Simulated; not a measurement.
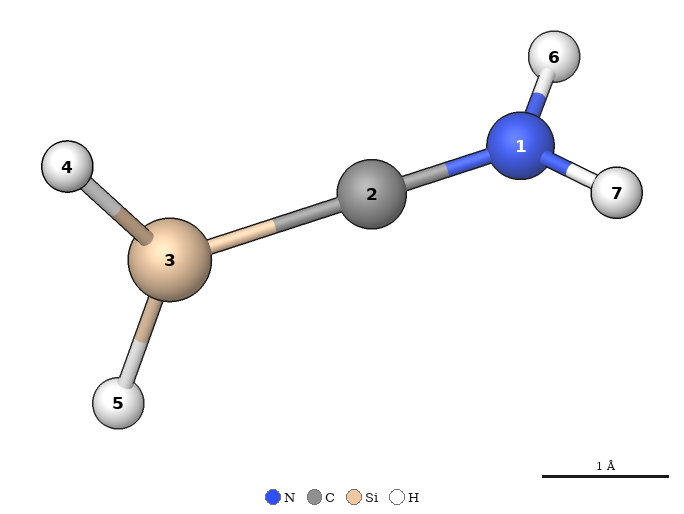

The view is orthographic, and the bar gives the scale. The species has charge +1 and is a spin singlet. The geometry was computed by an optimisation with PBE0-D4/def2-TZVP. No frequency run is at hand to confirm it as a minimum.

Give an XYZ file in the frame of the picture: x to the right, y up, z towards the viewer, origin at the mean of the atomic positions.

```xyz
7
CH4NSi
N    1.39   0.45  -0.16
C    0.21   0.07  -0.02
Si  -1.40  -0.45   0.16
H   -2.21   0.29   1.13
H   -1.81  -1.60  -0.66
H    1.66   1.16  -0.85
H    2.16   0.08   0.40
```

Cost: the PBE0-D4/def2-TZVP run behind this (7 atoms in its input) took 19 s on 2 threads of Arm Neoverse V1. The host was shared, so the time is rough. The program was a development build.
